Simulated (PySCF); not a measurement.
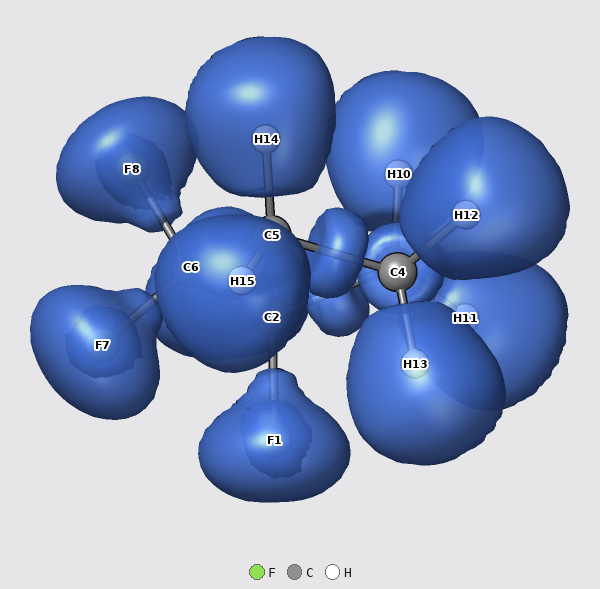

C5H7F3. Isosurface of the ELF at 0.75 (blue), seen from one side. Only the valence region is drawn (cores and ρ < 0.01 e/Å³ removed).

Geometry: GFN2-xTB.

The calculation used wB97X-D/def2-SVPD, SCF density, gas phase (PySCF 2.14.0).

Input file:

```
{"job": {"kind": "uv", "xc": "wB97X-D", "basis": "def2-SVPD", "nstates": 8, "ntriplets": 3}, "charge": 0, "multiplicity": 1}
F      0.825051    -1.355264    -1.460669
C      0.527059    -1.145237    -0.137749
C     -0.963487    -0.872447     0.023384
C     -1.096227     0.591229    -0.403452
C      0.134495     1.273716     0.203885
C      1.188616     0.169278     0.335174
F      2.325858     0.442337    -0.343929
F      1.583346     0.020952     1.635591
H      0.906071    -2.009580     0.415844
H     -1.237899    -1.002072     1.070219
H     -1.554821    -1.546701    -0.592368
H     -2.025788     1.040592    -0.061264
H     -1.057179     0.653785    -1.491215
H     -0.076451     1.663953     1.199483
H      0.516941     2.083446    -0.414846
```

Launched as:

```sh
OMP_NUM_THREADS=1 python probes_run.py task.json out
```

> Identify the bonds, lone pairs and shells in this picture.

The ELF exceeds this value in five regions between bonded C–C atoms (shared pairs), seven regions around hydrogen nuclei and three regions on F in which the atom's valence shell and bonds are merged.

Values along some short contacts:
C–F (1.35 Å): the ELF peaks at about 0.85 between the atoms; a polar covalent bond. C–C (1.52 Å): the ELF peaks at about 0.95 between the atoms: localised, covalent bonding.

Run time: the TDDFT wB97X-D/def2-SVPD run behind this (15 atoms in its input) took 62 s (wall time) on one thread (processor not recorded).
